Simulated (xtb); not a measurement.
# Run report: C2H7NSi, geometry relaxation (part 1 of 3)

The run: geometry relaxation of C2H7NSi. Method and program: GFN2-xTB (xtb 6.7.1 later snapshot).

The geometry comes from this level: PBE0-D4/def2-TZVP.

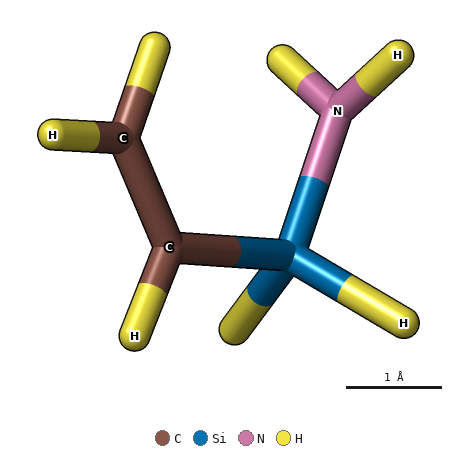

The structure as given in the input (stick view, seen at a tilt).

Input (mol.xyz)
```
11

C     -0.67610     1.33700    -0.94500
C      0.08930     1.20860     0.13510
Si     0.59650    -0.44450     0.83260
N      0.00290    -1.80370    -0.02860
H     -0.96710     2.30460    -1.34470
H     -1.04680     0.46560    -1.47910
H      0.43300     2.11670     0.63160
H      0.09950    -0.53660     2.23260
H      2.08320    -0.51670     0.83600
H      0.40490    -2.08600    -0.90630
H     -0.95380    -2.10210     0.05630
```

Launch command:
```bash
xtb mol.xyz --gfn 2 --opt vtight | tee mol.out
```

Output
```
* xtb version 6.7.1
   ID    Z sym.   atoms
    1    6 C      1, 2
    2   14 Si     3
    3    7 N      4
    4    1 H      5-11

           -------------------------------------------------
          |                Calculation Setup                |
           -------------------------------------------------

          program call               : xtb mol.xyz --gfn 2 --opt vtight
          coordinate file            : mol.xyz
          omp threads                :                     1

           -------------------------------------------------
          |                 G F N 2 - x T B                 |
           -------------------------------------------------

      * Hamiltonian:
        H0-scaling (s, p, d)           1.850000    2.230000    2.230000
        zeta-weighting                 0.500000
      * Dispersion:
        s8                             2.700000
        a1                             0.520000
        a2                             5.000000
        s9                             5.000000
      * Repulsion:
        kExp                           1.500000    1.000000
        rExp                           1.000000
      * Coulomb:
        alpha                          2.000000
        third order                    shell-resolved
        anisotropic                    true
        a3                             3.000000
        a5                             4.000000
        cn-shift                       1.200000
        cn-exp                         4.000000
        max-rad                        5.000000

          ...................................................
          :                      SETUP                      :
          :.................................................:
          :  # basis functions                  29          :
          :  # atomic orbitals                  28          :
          :  # shells                           16          :
          :  # electrons                        24          :
          :  max. iterations                   250          :
          :  Hamiltonian                  GFN2-xTB          :
          :  restarted?                      false          :
          :  GBSA solvation                  false          :
          :  PC potential                    false          :
          :  electronic temp.          300.0000000     K    :
          :  accuracy                    1.0000000          :
          :  -> integral cutoff          0.2500000E+02      :
          :  -> integral neglect         0.1000000E-07      :
          :  -> SCF convergence          0.1000000E-05 Eh   :
          :  -> wf. convergence          0.1000000E-03 e    :
          :  Broyden damping             0.4000000          :
          :  net charge                          0          :
          :  unpaired electrons                  0          :
          ...................................................

 iter      E             dE          RMSdq      gap      omega  full diag
   1    -12.6044804 -0.126045E+02  0.482E+00    3.54       0.0  T
   2    -12.6484439 -0.439635E-01  0.255E+00    3.99       1.0  T
   3    -12.6472676  0.117628E-02  0.178E+00    4.16       1.0  T
   4    -12.6516285 -0.436082E-02  0.103E+00    4.07       1.0  T
   5    -12.6511548  0.473635E-03  0.439E-01    4.11       1.0  T
   6    -12.6524971 -0.134229E-02  0.261E-01    4.07       1.0  T
   7    -12.6525765 -0.793554E-04  0.722E-02    4.07       1.0  T
   8    -12.6525752  0.130657E-05  0.292E-02    4.07       1.0  T
   9    -12.6525772 -0.200706E-05  0.439E-03    4.06       6.9  T
  10    -12.6525771  0.414008E-07  0.377E-03    4.06       8.0  T
  11    -12.6525772 -0.442615E-07  0.557E-04    4.06      54.2  T
  12    -12.6525772 -0.286198E-09  0.278E-04    4.06     108.4  T

   *** convergence criteria satisfied after 12 iterations ***

         #    Occupation            Energy/Eh            Energy/eV
      -------------------------------------------------------------
         1        2.0000           -0.7143930             -19.4396
       ...           ...                  ...                  ...
         6        2.0000           -0.4862487             -13.2315
         7        2.0000           -0.4571115             -12.4386
         8        2.0000           -0.4374825             -11.9045
         9        2.0000           -0.4184188             -11.3858
        10        2.0000           -0.4018358             -10.9345
        11        2.0000           -0.3969573             -10.8018
        12        2.0000           -0.3712012             -10.1009 (HOMO)
        13                         -0.2218239              -6.0361 (LUMO)
        14                         -0.1560612              -4.2466
        15                         -0.1309287              -3.5628
        16                         -0.1167546              -3.1771
        17                         -0.0057663              -0.1569
       ...                                ...                  ...
        28                          0.6820720              18.5601
      -------------------------------------------------------------
                  HL-Gap            0.1493773 Eh            4.0648 eV
             Fermi-level           -0.2965126 Eh           -8.0685 eV

 SCC (total)                   0 d,  0 h,  0 min,  0.004 sec
 SCC setup                      ...        0 min,  0.000 sec (  1.510%)
 Dispersion                     ...        0 min,  0.000 sec (  1.202%)
 classical contributions        ...        0 min,  0.000 sec (  0.588%)
 integral evaluation            ...        0 min,  0.000 sec ( 12.257%)
 iterations                     ...        0 min,  0.002 sec ( 58.419%)
 molecular gradient             ...        0 min,  0.001 sec ( 24.295%)
 printout                       ...        0 min,  0.000 sec (  1.440%)

         :::::::::::::::::::::::::::::::::::::::::::::::::::::
         ::                     SUMMARY                     ::
         :::::::::::::::::::::::::::::::::::::::::::::::::::::
         :: total energy             -12.465730549819 Eh    ::
         :: gradient norm              0.026988056699 Eh/a0 ::
         :: HOMO-LUMO gap              4.064762436954 eV    ::
         ::.................................................::
         :: SCC energy               -12.652569806990 Eh    ::
         :: -> isotropic ES            0.024799635949 Eh    ::
         :: -> anisotropic ES          0.006658078250 Eh    ::
         :: -> anisotropic XC          0.009777662665 Eh    ::
         :: -> dispersion             -0.005996878896 Eh    ::
         :: repulsion energy           0.186839257171 Eh    ::
         :: add. restraining           0.000000000000 Eh    ::
         :: total charge               0.000000000000 e     ::
         :::::::::::::::::::::::::::::::::::::::::::::::::::::

      -----------------------------------------------------------
     |                   =====================                   |
     |                        A N C O P T                        |
     |                   =====================                   |
     |               Approximate Normal Coordinate               |
     |                Rational Function Optimizer                |
      -----------------------------------------------------------

          ...................................................
          :                      SETUP                      :
          :.................................................:
          :   optimization level         verytight          :
          :   max. optcycles                   220          :
          :   ANC micro-cycles                  20          :
          :   degrees of freedom                27          :
          :.................................................:
          :   RF solver                   davidson          :
          :   write xtbopt.log                true          :
          :   linear?                        false          :
          :   energy convergence         0.1000000E-06 Eh   :
          :   grad. convergence          0.2000000E-03 Eh/α :
          :   maximum RF displ.          1.0000000          :
          :   Hlow (freq-cutoff)         0.1000000E-01      :
          :   Hmax (freq-cutoff)         5.0000000          :
          :   S6 in model hess.         20.0000000          :
          ...................................................

generating ANC from exact Hessian ...
Using Lindh-Hessian (1995)
 Shifting diagonal of input Hessian by    7.2017927026954472E-003
 Lowest  eigenvalues of input Hessian
    0.000000    0.000000    0.000000    0.000000    0.000000    0.000000
    0.010000    0.012435    0.013804    0.020582    0.024280    0.024700
    0.030410    0.031056    0.039621    0.041347    0.093656    0.093943
 Highest eigenvalues
    0.727527    1.020697    1.358499    1.425012    1.645577    1.825218

........................................................................
.............................. CYCLE    1 ..............................
........................................................................

 iter      E             dE          RMSdq      gap      omega  full diag
   1    -12.6525772 -0.126526E+02  0.364E-05    4.06       0.0  T
   2    -12.6525772 -0.124523E-11  0.220E-05    4.06    1370.0  T
   3    -12.6525772 -0.426326E-13  0.156E-05    4.06    1934.4  T
     SCC iter.                  ...        0 min,  0.001 sec
     gradient                   ...        0 min,  0.001 sec
 * total energy  :   -12.4657306 Eh     change       -0.3493437E-09 Eh
   gradient norm :     0.0269879 Eh/α   predicted     0.0000000E+00 (-100.00%)
   displ. norm   :     0.1291590 α      lambda       -0.1660958E-02
   maximum displ.:     0.0825516 α      in ANC's #9, #8, #13, ...

........................................................................
.............................. CYCLE    2 ..............................
........................................................................

 iter      E             dE          RMSdq      gap      omega  full diag
   1    -12.6576298 -0.126576E+02  0.371E-01    4.10       0.0  T
   2    -12.6576405 -0.106775E-04  0.260E-01    4.10       1.0  T
   3    -12.6576337  0.678003E-05  0.534E-02    4.09       1.0  T
   4    -12.6576328  0.973798E-06  0.433E-02    4.09       1.0  T
   5    -12.6576449 -0.120927E-04  0.140E-02    4.09       2.2  T
   6    -12.6576449 -0.801540E-07  0.470E-03    4.09       6.4  T
   7    -12.6576449 -0.138042E-08  0.277E-03    4.09      10.9  T
   8    -12.6576450 -0.142072E-07  0.118E-03    4.09      25.6  T
   9    -12.6576450 -0.360650E-09  0.345E-04    4.09      87.3  T
  10    -12.6576450 -0.366249E-10  0.659E-05    4.09     457.6  T
     SCC iter.                  ...        0 min,  0.002 sec
     gradient                   ...        0 min,  0.001 sec
 * total energy  :   -12.4668299 Eh     change       -0.1099344E-02 Eh
   gradient norm :     0.0091236 Eh/α   predicted    -0.8443334E-03 ( -23.20%)
   displ. norm   :     0.0821722 α      lambda       -0.4312670E-03
   maximum displ.:     0.0579696 α      in ANC's #13, #9, #2, ...

........................................................................
.............................. CYCLE    3 ..............................
........................................................................

 iter      E             dE          RMSdq      gap      omega  full diag
   1    -12.6590812 -0.126591E+02  0.198E-01    4.12       0.0  T
   2    -12.6590869 -0.565506E-05  0.142E-01    4.13       1.0  T
   3    -12.6590875 -0.614379E-06  0.386E-02    4.12       1.0  T
   4    -12.6590879 -0.409622E-06  0.147E-02    4.12       2.0  T
   5    -12.6590881 -0.175296E-06  0.989E-03    4.12       3.0  T
   6    -12.6590884 -0.323786E-06  0.391E-03    4.12       7.7  T
   7    -12.6590885 -0.328389E-07  0.171E-03    4.12      17.6  T
   8    -12.6590885 -0.172494E-08  0.563E-04    4.12      53.6  T
   9    -12.6590885 -0.107443E-09  0.107E-04    4.12     282.0  T
     SCC iter.                  ...        0 min,  0.001 sec
     gradient                   ...        0 min,  0.001 sec
 * total energy  :   -12.4670920 Eh     change       -0.2620913E-03 Eh
   gradient norm :     0.0041304 Eh/α   predicted    -0.2170889E-03 ( -17.17%)
   displ. norm   :     0.0469327 α      lambda       -0.9588228E-04
   maximum displ.:     0.0363995 α      in ANC's #13, #9, #2, ...

........................................................................
.............................. CYCLE    4 ..............................
........................................................................
```

The xtb run behind this (11 atoms in its input) needed 0.05 s of wall time on one thread of Arm Neoverse V2. The host was shared, so the time is rough.
